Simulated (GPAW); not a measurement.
# Band structure of SnS₂

A single layer of SnS₂ with a hexagonal cell, 2.9 Å from its lowest to its highest nuclei, a = 3.613 Å in the plane. The plot shows bands calculated in GPAW with the LDA functional (a plane-wave cutoff of 450 eV). Dots are the computed points. Zero is the top of the valence band.

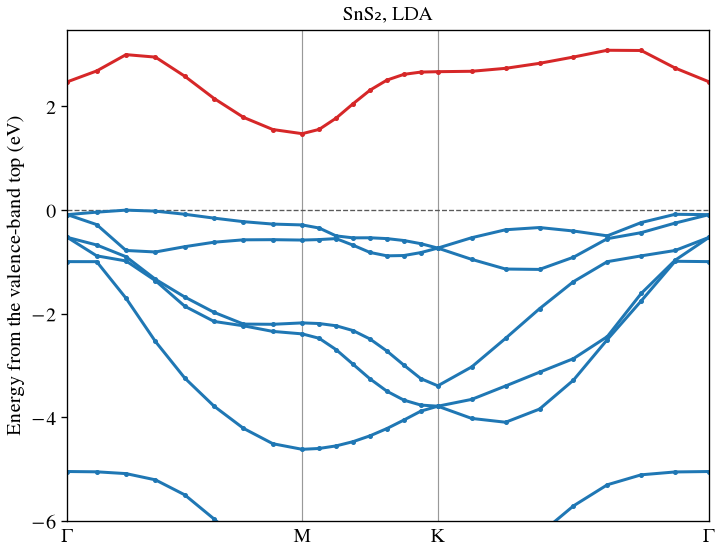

**Where on the path does the valence band peak?** Between Γ and M (about 25 % of the way from Γ).

**Where does the lowest empty state lie?** At M.

**Is the gap on this path direct, and how large is it?** Indirect, 1.47 eV; the smallest vertical gap is 1.76 eV.

Gaps from LDA tend to fall short of measured ones, often by a third or more. Spin–orbit coupling is left out.

Measured cost of this study's runs, whether or not they are used above (GPAW, LDA, SnS2, 3 atoms, cutoff 450 eV), all on 8 MPI ranks of Arm Neoverse V2, shared host:

| run | k-mesh | wall time |
| --- | --- | --- |
| SCF | 12×12×1 | 7.4 s |
| bands | – | 9.8 s |

Each time is that of one step. Some steps read the files of earlier runs, which need not all be listed here.
